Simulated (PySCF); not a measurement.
**CH6N+ (SMILES C[NH3+]) at 6 levels**

We compute a comparison of 6 runs (B2PLYP/def2-TZVP, BHLYP/def2-TZVP, CAM-B3LYP/def2-TZVP, M06-2X/def2-TZVP, PBE/def2-TZVP, revPBE/def2-TZVP) of CH6N+. 

Program for the calculation: PySCF 2.14.0.

1 further run of the same task is left out (set aside as unsound or not needed).

### Step 1. Starting point

The species is CH6N+ (8 atoms), meant as a singlet with charge +1. SMILES: `C[NH3+]`. The coordinates come from a PBE0-D4/def2-TZVP relaxation.

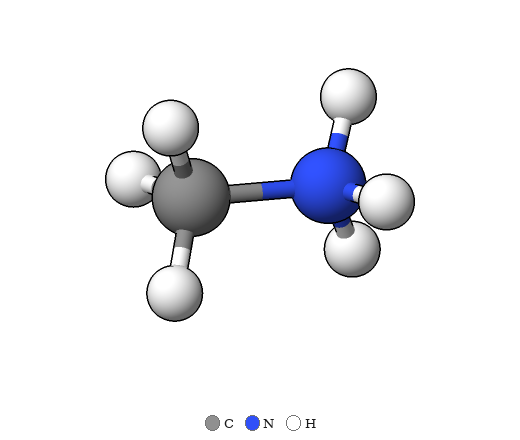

The structure, seen from a chosen angle (carbon grey, nitrogen blue, hydrogen white).

### Step 2. The energy at B2PLYP/def2-TZVP (run 1)

The input, calc.py:

```python
from pyscf import gto, dft, mp

mol = gto.M(
    atom=[
    ('C', (-0.225100, 0.293000, -0.663400)),
    ('N', (0.218700, -0.284600, 0.644500)),
    ('H', (-0.041000, -0.440800, -1.444600)),
    ('H', (-1.286800, 0.519400, -0.597800)),
    ('H', (0.345600, 1.199300, -0.851500)),
    ('H', (0.065500, 0.371300, 1.413900)),
    ('H', (1.214900, -0.515300, 0.632300)),
    ('H', (-0.291800, -1.142300, 0.866700)),
],
    spin=0,
    verbose=3,
    charge=1,
    max_memory=1860,
    basis='def2-tzvp',
)

ks = dft.RKS(mol)
ks.xc = '0.53*HF + 0.47*B88, 0.73*LYP'
ks.grids.level = 5
ks.conv_tol = 1e-10
ks.kernel()
if not ks.converged:
    ks = ks.newton().run(ks.mo_coeff, ks.mo_occ)

pt = mp.MP2(ks, frozen=2).run()
e_tot = ks.e_tot + 0.27 * pt.e_corr
print('PT2 part  %.8f' % (0.27 * pt.e_corr))
print('E(%s) = %.9f' % ('B2PLYP', e_tot))
```

Launch:

```bash
$ OMP_NUM_THREADS=1 python calc.py
```

The log of the run:

```text
converged SCF energy = -96.0353271998873
E(RMP2) = -96.4913728746218  E_corr = -0.456045674734481
E(SCS-RMP2) = -96.4966638409431  E_corr = -0.461336641055782
PT2 part  -0.12313233
E(B2PLYP) = -96.158459532
```

Run time: 29 s. Hardware: 1 thread of Intel Xeon at 2.50GHz (Skylake/Cascade Lake), shared host; peak memory 0.48 GiB.

### Step 3. A single-point energy at BHLYP/def2-TZVP (run 2)

The input, calc.py:

```python
from pyscf import gto, dft

mol = gto.Mole()
mol.atom = '''
C       -0.225100       0.293000      -0.663400
N        0.218700      -0.284600       0.644500
H       -0.041000      -0.440800      -1.444600
H       -1.286800       0.519400      -0.597800
H        0.345600       1.199300      -0.851500
H        0.065500       0.371300       1.413900
H        1.214900      -0.515300       0.632300
H       -0.291800      -1.142300       0.866700
'''
mol.charge = 1
mol.verbose = 3
mol.max_memory = 1860
mol.basis = 'def2-tzvp'
mol.build()

myscf = dft.RKS(mol, xc='bhandhlyp')
myscf.conv_tol = 1e-10
myscf.grids.level = 5
myscf.kernel()
if not myscf.converged:
    myscf = myscf.newton().run(myscf.mo_coeff, myscf.mo_occ)

etot = myscf.e_tot
print('Final energy', etot)
```

Launch:

```bash
$ OMP_NUM_THREADS=1 python calc.py
```

The log of the run:

```text
converged SCF energy = -96.1908148803453
Final energy -96.1908148803453
```

Run time: 34 s. Hardware: 1 thread of Intel Xeon at 2.50GHz (Skylake/Cascade Lake), shared host; peak memory 0.48 GiB.

Run 3 isn't shown in full; the table further down has it.

### Step 4. A single-point energy at M06-2X/def2-TZVP (run 4)

The input, input.py:

```python
from pyscf import gto, dft

system = gto.Mole()
system.atom = '''
C   -0.225100   0.293000  -0.663400
N    0.218700  -0.284600   0.644500
H   -0.041000  -0.440800  -1.444600
H   -1.286800   0.519400  -0.597800
H    0.345600   1.199300  -0.851500
H    0.065500   0.371300   1.413900
H    1.214900  -0.515300   0.632300
H   -0.291800  -1.142300   0.866700
'''
system.charge = 1
system.basis = 'def2-tzvp'
system.max_memory = 1860
system.verbose = 3
system.build()

myscf = dft.RKS(system, xc='m06-2x')
myscf.conv_tol = 1e-10
myscf.grids.level = 5
myscf.kernel()
if not myscf.converged:
    myscf = myscf.newton().run(myscf.mo_coeff, myscf.mo_occ)

e_final = myscf.e_tot
print(f'total energy: {e_final:.8f} hartree')
```

Launch:

```bash
$ OMP_NUM_THREADS=1 python input.py
```

The log of the run:

```text
converged SCF energy = -96.1955430832816
total energy: -96.19554308 hartree
```

Run time: 52 s. Hardware: 1 thread of Intel Xeon at 2.50GHz (Skylake/Cascade Lake), shared host; peak memory 0.53 GiB.

Run 5 isn't shown in full; the table further down has it.

### Step 5. The energy at revPBE/def2-TZVP (run 6)

The input, run.py:

```python
# C[NH3+]
from pyscf import gto, dft

molecule = gto.M(
    atom='''
C   -0.225100   0.293000  -0.663400
N    0.218700  -0.284600   0.644500
H   -0.041000  -0.440800  -1.444600
H   -1.286800   0.519400  -0.597800
H    0.345600   1.199300  -0.851500
H    0.065500   0.371300   1.413900
H    1.214900  -0.515300   0.632300
H   -0.291800  -1.142300   0.866700
''',
    max_memory=1860,
    charge=1,
    basis='def2-tzvp',
    spin=0,
    verbose=3,
)

ks = dft.RKS(molecule)
ks.xc = 'revpbe'
ks.conv_tol = 1e-10
ks.grids.level = 5
ks.kernel()
if not ks.converged:
    ks = ks.newton().run(ks.mo_coeff, ks.mo_occ)

energy = ks.e_tot
print('E = %.10f Eh' % energy)
```

Launch:

```bash
$ OMP_NUM_THREADS=1 python run.py
```

The log of the run:

```text
converged SCF energy = -96.2220821435583
E = -96.2220821436 Eh
```

Wall time 39 s (1 thread of Intel Xeon at 2.50GHz (Skylake/Cascade Lake), shared host); peak memory 0.47 GiB.

### Step 6. All runs side by side

```csv
run,level,frozen core orbitals,energy (Eh),HOMO energy (eV),LUMO energy (eV),HOMO–LUMO gap (eV),wall time
1,B2PLYP/def2-TZVP,2,-96.158460,-18.85,-4.43,14.42,29 s
2,BHLYP/def2-TZVP,–,-96.190815,-18.88,-4.71,14.17,34 s
3,CAM-B3LYP/def2-TZVP,–,-96.198133,-18.86,-4.57,14.29,53 s
4,M06-2X/def2-TZVP,–,-96.195543,-18.80,-4.74,14.06,52 s
5,PBE/def2-TZVP,–,-96.118393,-15.78,-6.24,9.54,43 s
6,revPBE/def2-TZVP,–,-96.222082,-15.77,-6.22,9.55,39 s
```

### Step 7. Outcome

| quantity | value |
| --- | --- |
| run 6: total energy | -96.22208 Eh |
| run 6: HOMO energy | -15.77 eV |
| run 6: LUMO energy | -6.22 eV |
| run 6: HOMO–LUMO gap | 9.55 eV |

**Reading.** The HOMO–LUMO gap runs from 9.54 eV (PBE/def2-TZVP) to 14.42 eV (B2PLYP/def2-TZVP). A double hybrid's value is that of its SCF part. Totals of different functionals can't be ranked against each other. All runs together took 4.2 min, the longest 53 s.
